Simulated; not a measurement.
# States of Bi on Au(111)

Bi on a (111) slab of Au, 4 metal layers, one Bi atom per 2 × 2 cell, in a hollow between three metal atoms. A PBE calculation by the program (a plane-wave cutoff of 420 eV and 6 × 6 × 1 k-points). Curves are smoothed (Gaussian, σ = 0.15 eV).

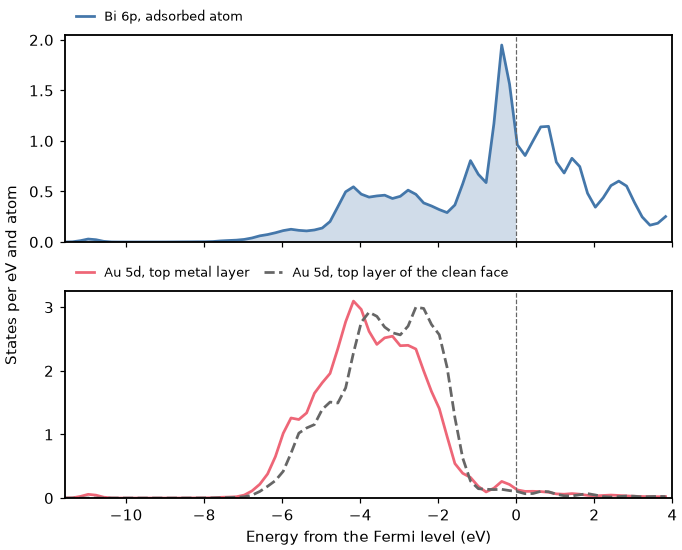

The filled Bi 6p states hold 3.1 electrons and peak at −0.4 eV. Counted from −9.8 eV up, the filled Au 5d states of the top metal layer are centred at −3.7 eV, against −3.4 eV without Bi. The work function is 3.98 eV, against 5.26 eV for the clean face.

Spin–orbit coupling is left out. It splits the 6p states of Bi by over 1 eV, so the real states there look different. The Au 5d level splits in two as well.

What the underlying runs cost (PBE, cutoff 420 eV), all on 1 × NVIDIA GB200 with 8 threads of Arm Neoverse V2, shared host:

| run | formula | atoms | k-mesh | wall time |
| --- | --- | --- | --- | --- |
| relaxation of atoms and DOS | Au | 4 | 18×18×1 | 3.9 s |
| SCF, states at listed k-points and DOS | BiAu16 | 17 | 6×6×1 | 5.6 s |
